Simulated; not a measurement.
# 1T-CaBr₂ bilayer: electron bands in an electric field

1T-CaBr₂ bilayer, a = 4.212 Å in the plane. A PBE calculation by the program (a plane-wave cutoff of 420 eV and 12 × 12 × 1 k-points). The field stands at right angles to the layer. Each panel has its zero at its own valence-band top.

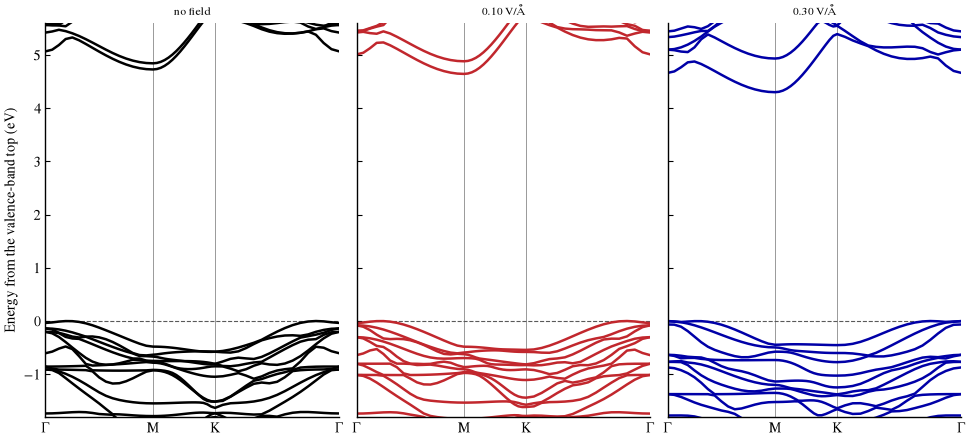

```
   field  gap on the path (eV)  smallest vertical gap (eV)                                     valence top  conduction bottom
no field                  4.73                        5.11  between Γ and K (about 19 % of the way from Γ)                  M
0.10 V/Å                  4.65                        5.04  between Γ and K (about 19 % of the way from Γ)                  M
0.30 V/Å                  4.30                        4.66  between Γ and K (about 25 % of the way from Γ)                  M
```

The gap on this path is largest with no field, 4.73 eV, and smallest with 0.30 V/Å, 4.30 eV. Gaps from PBE tend to fall short of measured ones, often by a third or more. Spin–orbit coupling isn't included.

What the underlying runs cost (PBE-D3(BJ), CaBr2, 6 atoms, k-mesh 12×12×1, cutoff 420 eV), all on 4 threads of Intel Xeon at 2.50GHz (Skylake/Cascade Lake), shared host:

| run | runs | wall time |
| --- | --- | --- |
| SCF, bands and DOS | 1 | 28 s |
| SCF and bands | 2 | 29 to 30 s each |
